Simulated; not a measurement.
TiSiH₄OClF₃: several calculations on one system

## 1. Relaxation

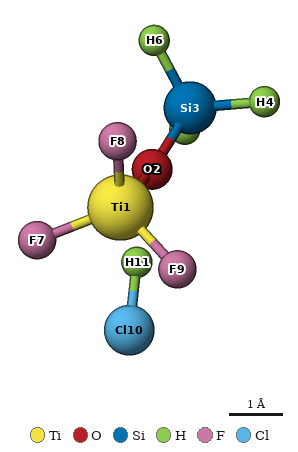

Starting structure of TiSiH4OClF3. Style: ball-and-stick. Shown from a free direction.

The run was meant to prepare an end point of a later path (reaction) calculation, from a guessed geometry; whether the relaxed structure still is that end point isn't judged here.

Theory: RHF/def2-SVP.

The input:
```yaml
crystal:
  periodic: [false, false, false]
  atoms:
    - { symbol: Ti, position_ang: [-0.143933, 0.074043, -0.013261] }
    - { symbol: O, position_ang: [-0.500973, -0.351142, 1.750012] }
    - { symbol: Si, position_ang: [-1.406361, -0.314702, 3.146134] }
    - { symbol: H, position_ang: [-2.694526, -0.996774, 2.908882] }
    - { symbol: H, position_ang: [-0.64987, -1.023545, 4.199178] }
    - { symbol: H, position_ang: [-1.642864, 1.085585, 3.549104] }
    - { symbol: F, position_ang: [1.481203, 0.593397, -0.223525] }
    - { symbol: F, position_ang: [-1.164535, 1.389303, -0.443069] }
    - { symbol: F, position_ang: [-0.53732, -1.22373, -1.069756] }
    - { symbol: Cl, position_ang: [1.86871, -2.588339, 1.255856] }
    - { symbol: H, position_ang: [1.108569, -1.842995, 2.039045] }
basis:
  gaussian: { orbitals: def2-SVP }
hamiltonian:
  xc: hf
relax:
  f_tol: 0.03
  max_steps: 50
output:
  orbitals: {}
```

Run as
```bash
dft run input.yaml --threads 4 --pin off --max-ram 5120MiB --backend cpu --events-out ev --progress --plain --runs-dir out
```

What does the optimiser find from here?

Answer. The largest moves after the best rigid fit, 1.21 Å, are those of F7, F8 and F9. By element the largest moves are F 1.21 Å, H 1.18 Å, Cl 1.10 Å, O 0.58 Å, Ti 0.25 Å, Si 0.10 Å. Among the contacts that change: Ti1–Cl10 3.571 → 4.262 Å, Ti1–O2 1.849 → 1.729 Å, Cl10–H11 1.322 → 1.276 Å, Ti1–F7 1.719 → 1.750 Å. Bond angles that change, for instance: Ti1–O2–Si3 154.2° → 176.5°, F8–Ti1–F9 106.7° → 109.5°, O2–Ti1–F8 107.4° → 110.2°. After 39 accepted moves (48 points after the start) the energy has fallen by 34.1 kJ/mol. Largest force component: 2.1 eV/Å at the start, 0.028 eV/Å at the end. The line search rejected the trial steps at points 7, 12, 17, 21, 25, 27, 36, 37 and more of the run, counted from 0. The forces were under the threshold at step 28 (counted from 0), but the run went on from there.

Final geometry:

```xyz
11

Ti   -0.3253    0.2381   -0.0376
O    -0.9431   -0.0238    1.5555
Si   -1.4838   -0.3623    3.1080
H    -1.9025   -1.7734    3.1625
H    -0.3889   -0.0940    4.0554
H    -2.6306    0.5233    3.3859
F     1.2181   -0.5729   -0.1875
F    -0.1049    1.9309   -0.3227
F    -1.4160   -0.4094   -1.2147
Cl    1.7305   -2.6389    2.3413
H     1.9646   -2.0166    1.2525
```

After the run, drawn alike:

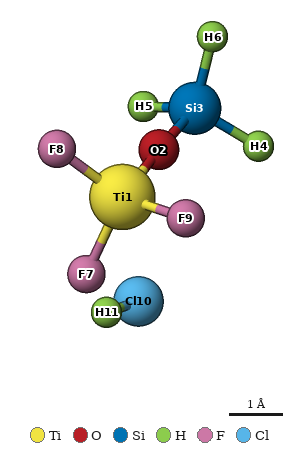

Limits of the set-up: the start holds two separate molecules, 2.2 Å apart at their closest, whose relative position is a soft coordinate and is computed without a dispersion correction; Hartree-Fock leaves out electron correlation.

## 2. Relaxation

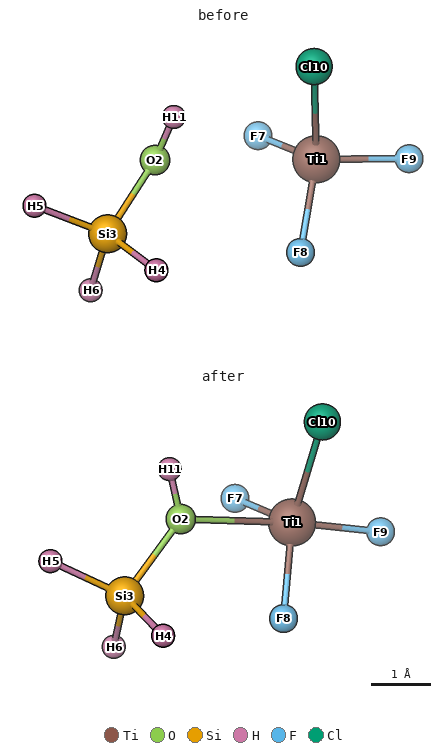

The structure of TiSiH₄OClF₃ before (top) and after (bottom) a relaxation, at one scale.

Style: ball-and-stick. Shown from a free direction.

The run was meant to prepare an end point of a later path (reaction) calculation, from a guessed geometry; whether the relaxed structure still is that end point isn't judged here.

The calculation used RHF/def2-SVP. Settings: no spin polarisation; force threshold 0.03 eV/Å; at most 50 steps.

Question: Describe what moved and what it gained.

Answer: The largest move after the best rigid fit is that of F9, 0.55 Å. Largest moves by element: F 0.55 Å, Ti 0.51 Å, H 0.48 Å, O 0.45 Å, Si 0.34 Å, Cl 0.18 Å. Some distances before and after: Ti1–O2 3.107 → 2.234 Å, Ti1–Si3 4.358 → 3.552 Å, Ti1–H11 3.209 → 2.749 Å, Ti1–Cl10 2.327 → 2.251 Å. New bonds form, among them: Ti1–O2 (3.11 → 2.23 Å). Among the angles between lasting bonds that change: F8–Ti1–Cl10 113.7° → 123.6°, F8–Ti1–F9 105.5° → 97.5°, F9–Ti1–Cl10 105.8° → 98.0°. Among other motions, groups turn about O2–Si3 by about 40°. The energy falls by 48.0 kJ/mol in 9 geometry steps. The largest force component goes from 1.1 to 0.011 eV/Å. Cost: 16 s on 4 threads of Intel(R) Xeon(R) 6975P-C (Granite Rapids) (shared host), peak memory 0.47 GiB.

Limits of the set-up: the start holds two separate molecules, 2.6 Å apart at their closest, whose relative position is a soft coordinate and is computed without a dispersion correction; Hartree-Fock leaves out electron correlation.

## 3. Path

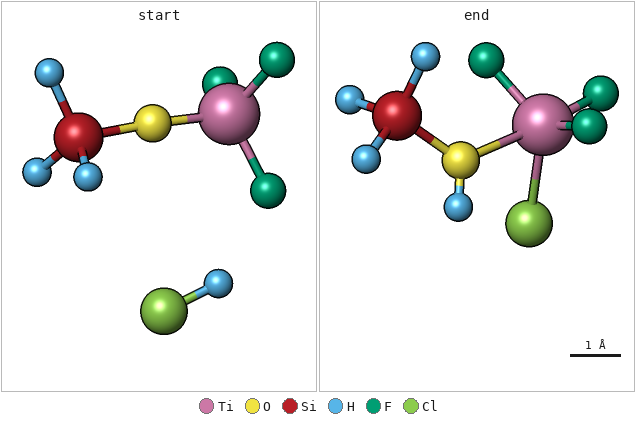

The two relaxed end points of a path for TiSiH4OClF3. A ball-and-stick model, seen at a tilt.

Level of theory: RHF/def2-SVP.

Set-up: 7 movable images; climbing image; force threshold 0.05 eV/Å; iteration limit 60.

Start:
```xyz
11

Ti   -0.2703    0.2220   -0.0415
O    -0.9373   -0.0172    1.5353
Si   -1.5270   -0.3342    3.0744
H    -1.9644   -1.7396    3.1296
H    -0.4568   -0.0702    4.0508
H    -2.6704    0.5678    3.3106
F     1.2666   -0.6089   -0.1389
F    -0.0210    1.9093   -0.3356
F    -1.3344   -0.4234   -1.2439
Cl    1.6799   -2.6567    2.4226
H     1.9531   -2.0477    1.3354
```

End:
```xyz
11

Ti    0.1075   -0.5106   -0.0701
O     0.0304   -0.6850    2.1559
Si   -1.2267   -0.1983    3.2069
H    -2.3523   -1.1358    3.0902
H    -0.6482   -0.2555    4.5633
H    -1.6000    1.1712    2.8379
F     1.1102    0.8591    0.2211
F    -1.5931   -0.2794    0.2602
F     0.0144   -0.4413   -1.7840
Cl    1.1515   -2.4967    0.1062
H     0.7244   -1.2267    2.5110
```

**Predict the minimum-energy path and its barrier.**

Forward barrier 23.6 kcal/mol, backward barrier 25.1 kcal/mol, with image 4 at the top; the reaction energy is −1.5 kcal/mol. Breaking: Cl10–H11 (1.28 → 1.50 at the top → 2.75 Å). Forming: O2–H11 (3.54 → 1.25 at the top → 0.95 Å), Ti1–Cl10 (4.26 → 2.70 at the top → 2.25 Å). The band converged in 30 iterations, with a climbing image at the top. At the top, the vibrational analysis gives one imaginary mode (1390i cm⁻¹), as a transition state must have.

Energies of the converged images:

```tsv
image	path (Å)	E (kcal/mol)
0	0.00	0.0
1	1.50	0.3
2	3.00	1.4
3	4.49	3.8
4	5.99	23.6
5	6.81	4.1
6	7.62	1.8
7	8.43	-0.3
8	9.24	-1.5
```

The geometry at the top of the path:

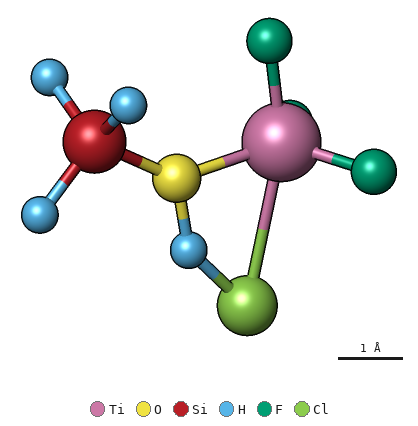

Limits of the set-up: Hartree-Fock leaves out electron correlation.
